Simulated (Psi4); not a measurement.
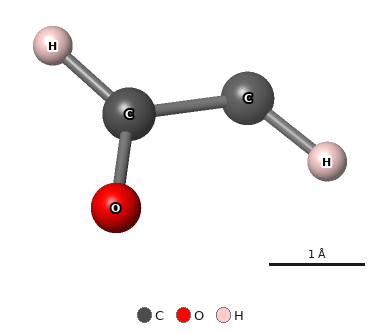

*The structure as given in the input (ball-and-stick view, seen at a tilt).*

Bond lengths as drawn: C–C 1.39 Å, C–H 1.08 to 1.09 Å and C–O 1.23 Å.

Single-point calculation, with input and output: C2H2O

C2H2O, multiplicity 3, SMILES [CH]C=O, computed with HF/STO-3G, UHF (Psi4 1.11).

The geometry comes from this level: GFN2-xTB.

## The program's output
```
Psi4 1.11 release

   => Loading Basis Set <=

    Name: STO-3G
    Role: ORBITAL
    Keyword: BASIS

         ---------------------------------------------------------
                                   SCF
                              UHF Reference
                        1 Threads,   1525 MiB Core
         ---------------------------------------------------------

  ==> Geometry <==

    Molecular point group: c1
    Full point group: C1

    Geometry (in Angstrom), charge = 0, multiplicity = 3:

       Center              X                  Y                   Z               Mass
    ------------   -----------------  -----------------  -----------------  -----------------
         C            0.000031114418     0.417969144372    -1.172264670521    12.000000000000
         C            0.000031114418     0.417969144372     0.222365329479    12.000000000000
         O            0.000031114418    -0.683535720674     0.776390576602    15.994914619570
         H           -0.001937251130    -0.465047232139    -1.789336858012     1.007825032230
         H            0.000702494658     1.359881154520     0.777743715278     1.007825032230

  Running in c1 symmetry.

  Rotational constants: A =      2.09889  B =      0.46468  C =      0.38045 [cm^-1]
  Rotational constants: A =  62923.21850  B =  13930.87703  C =  11405.71255 [MHz]
  Nuclear repulsion =   58.254232676867979

  Charge       = 0
  Multiplicity = 3
  Electrons    = 22
  Nalpha       = 12
  Nbeta        = 10

  ==> Algorithm <==

  SCF Algorithm Type is PK.
  DIIS enabled.
  MOM disabled.
  Fractional occupation disabled.
  Guess Type is SAD.
  Energy threshold   = 1.00e-09
  Density threshold  = 1.00e-08
  Integral threshold = 1.00e-12

  ==> Primary Basis <==

  Basis Set: STO-3G
    Blend: STO-3G
    Number of shells: 11
    Number of basis functions: 17
    Number of Cartesian functions: 17
    Spherical Harmonics?: true
    Max angular momentum: 1

  ==> Integral Setup <==

  Using in-core PK algorithm.
   Calculation information:
      Number of atoms:                   5
      Number of AO shells:              11
      Number of primitives:             33
      Number of atomic orbitals:        17
      Number of basis functions:        17

      Integral cutoff                 1.00e-12
      Number of threads:                 1

  Performing in-core PK
  Using 23562 doubles for integral storage.
  We computed 2144 shell quartets total.
  Whereas there are 2211 unique shell quartets.

  ==> DiskJK: Disk-Based J/K Matrices <==

    J tasked:                  Yes
    K tasked:                  Yes
    wK tasked:                  No
    Memory [MiB]:             1144
    Schwarz Cutoff:          1E-12

  Minimum eigenvalue in the overlap matrix is 2.1083116061E-01.
  Reciprocal condition number of the overlap matrix is 9.9349864873E-02.
    Using symmetric orthogonalization.

  ==> Pre-Iterations <==

  SCF Guess: Superposition of Atomic Densities via on-the-fly atomic UHF (no occupation information).

   -------------------------
    Irrep   Nso     Nmo
   -------------------------
     A         17      17
   -------------------------
    Total      17      17
   -------------------------

  ==> Iterations <==

                        Total Energy        Delta E     RMS |[F,P]|

   @UHF iter SAD:  -147.64574649470842   -1.47646e+02   0.00000e+00
   @UHF iter   1:  -149.51399277456250   -1.86825e+00   2.36242e-02 ADIIS/DIIS
   @UHF iter   2:  -149.59623524616984   -8.22425e-02   1.86509e-02 ADIIS/DIIS
   @UHF iter   3:  -149.65944810205389   -6.32129e-02   4.73442e-03 ADIIS/DIIS
   @UHF iter   4:  -149.67818635540357   -1.87383e-02   2.99452e-03 ADIIS/DIIS
   @UHF iter   5:  -149.68791933039816   -9.73297e-03   1.79510e-03 ADIIS/DIIS
   @UHF iter   6:  -149.69154270335201   -3.62337e-03   7.09735e-04 ADIIS/DIIS
   @UHF iter   7:  -149.69205619102362   -5.13488e-04   1.83543e-04 ADIIS/DIIS
   @UHF iter   8:  -149.69207767096668   -2.14799e-05   7.06670e-05 DIIS
   @UHF iter   9:  -149.69208068080059   -3.00983e-06   2.93952e-05 DIIS
   @UHF iter  10:  -149.69208122933753   -5.48537e-07   1.54691e-05 DIIS
   @UHF iter  11:  -149.69208144344907   -2.14112e-07   3.26122e-06 DIIS
   @UHF iter  12:  -149.69208145369473   -1.02457e-08   4.29202e-07 DIIS
   @UHF iter  13:  -149.69208145381623   -1.21503e-10   2.88758e-07 DIIS
   @UHF iter  14:  -149.69208145390650   -9.02673e-11   1.55138e-07 DIIS
   @UHF iter  15:  -149.69208145396041   -5.39160e-11   1.29619e-07 DIIS
   @UHF iter  16:  -149.69208145402305   -6.26414e-11   5.29222e-08 DIIS
   @UHF iter  17:  -149.69208145403491   -1.18519e-11   8.79698e-09 DIIS
  Energy and wave function converged.

  ==> Post-Iterations <==

   @Spin Contamination Metric:   3.169328136E-01
   @S^2 Expected:                2.000000000E+00
   @S^2 Observed:                2.316932814E+00
   @S   Expected:                1.000000000E+00
   @S   Observed:                1.000000000E+00

    Orbital Energies [Eh]
    ---------------------

    Alpha Occupied:

       1A    -20.315632     2A    -11.098486     3A    -11.027263
       4A     -1.379338     5A     -0.974549     6A     -0.736769
       7A     -0.612350     8A     -0.574492     9A     -0.558968
      10A     -0.430575    11A     -0.374591    12A     -0.368086

    Alpha Virtual:

      13A      0.342248    14A      0.616291    15A      0.729812
      16A      0.872845    17A      0.957299

    Beta Occupied:

       1A    -20.292384     2A    -11.118165     3A    -10.974409
       4A     -1.292112     5A     -0.869470     6A     -0.711441
       7A     -0.563671     8A     -0.525385     9A     -0.444481
      10A     -0.339487

    Beta Virtual:

      11A      0.285436    12A      0.287820    13A      0.454943
      14A      0.634453    15A      0.746384    16A      0.925090
      17A      0.988052

    Final Occupation by Irrep:
              A
    DOCC [    10 ]
    SOCC [     2 ]
    NA   [    12 ]
    NB   [    10 ]

  @UHF Final Energy:  -149.69208145403491

   => Energetics <=

    Nuclear Repulsion Energy =             58.2542326768679786
    One-Electron Energy =                -320.3105229259194857
    Two-Electron Energy =                 112.3642087950166228
    Total Energy =                       -149.6920814540349056

  UHF NO Occupations:
  HONO-2 :   10  A 1.8386269
  HONO-1 :   11  A 1.0000000
  HONO-0 :   12  A 1.0000000
  LUNO+0 :   13  A 0.1613731
  LUNO+1 :   14  A 0.0046682
  LUNO+2 :   15  A 0.0029392
  LUNO+3 :   16  A 0.0018553

Computation Completed

Properties will be evaluated at   0.000000,   0.000000,   0.000000 [a0]

Properties computed using the SCF density matrix

 Multipole Moments:

 ------------------------------------------------------------------------------------
     Multipole            Electronic (a.u.)      Nuclear  (a.u.)        Total (a.u.)
 ------------------------------------------------------------------------------------

 L = 1.  Multiply by 2.5417464519 to convert [e a0] to [Debye]
 Dipole X            :          0.0010370           -0.0011574           -0.0001204
 Dipole Y            :         -0.4734434            0.8355951            0.3621517
 Dipole Z            :          0.6497033           -0.9446071           -0.2949039
 Magnitude           :                                                    0.4670355

 ------------------------------------------------------------------------------------

	total time  =          1 seconds =       0.02 minutes

    Psi4 run time: 0:00:00.64
```

This output came from the following input.

## Input file (input.dat)
```
memory 1.6 GB

molecule {
  0 3
  C
  C 1 1.39463
  O 2 1.232987 1 116.70108
  H 1 1.077265 2 124.94667 3 0.12772
  H 2 1.093455 3 122.77409 1 -179.95816
  symmetry c1
}

set {
  basis STO-3G
  reference uhf
  puream true
  e_convergence 1e-09
  d_convergence 1e-08
  scf_type pk
  maxiter 200
}

E, wfn = energy('scf', return_wfn=True)
```

Command:
```bash
psi4 -n 1 input.dat output.dat
```

## Key numbers

| quantity | value |
| --- | --- |
| outcome | converged |
| total energy | −149.692081 hartree |
| basis functions | 17 |
| ⟨S²⟩ | 2.317 |
| dipole moment | 1.19 D |
| hardware | 1 thread of INTEL XEON PLATINUM @ 2.10GHz (Emerald Rapids), 24 GiB of memory available, shared host |
| wall time | 1.5 s |
| peak memory | 0.19 GiB |

## Remarks

The record of the run, not the program, notes: spin contaminated. ⟨S²⟩ is 2.32 against 2.00 for a pure state: the solution is spin-contaminated.
